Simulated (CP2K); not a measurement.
# 2-aminooxazole: C 1s absorption

The C K edge of one free molecule of 2-aminooxazole (C₃H₄N₂O), computed by linear-response time-dependent DFT in CP2K (PBE with 45 % exact exchange, aug-cc-pVDZ basis) at a relaxed geometry; the core level is corrected by the GW2X method. Each line is drawn as a Gaussian of 0.5 eV full width. Dashed lines mark the ionisation thresholds.

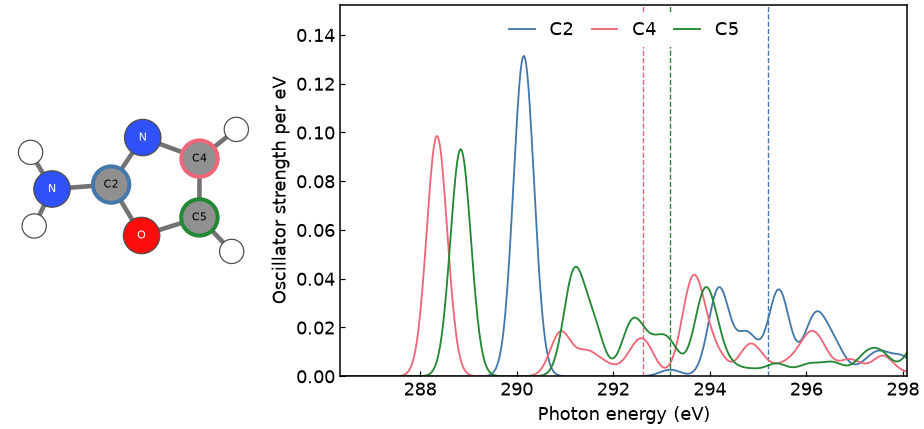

The first maxima lie at 288.3 eV for C4 (bonded to C, N and H), 288.8 eV for C5 (bonded to C, O and H) and 290.1 eV for C2 (bonded to two N and O). The level of C2 is the deepest: its ionisation energy, 295.2 eV, exceeds that of C4 by 2.6 eV. Against measured spectra such C 1s lines come out up to 2.5 eV too high, by how much varies from molecule to molecule. Vibrations aren't included. Above the threshold the continuum is cut into single lines by the finite basis, so their positions mean little.

Cost of the run (CP2K, core-level spectrum, PBEh(45%), all-electron, C3H4N2O, 10 atoms, basis aug-cc-pVDZ): 30 s of wall time on 2 threads of Arm Neoverse V1, shared host.
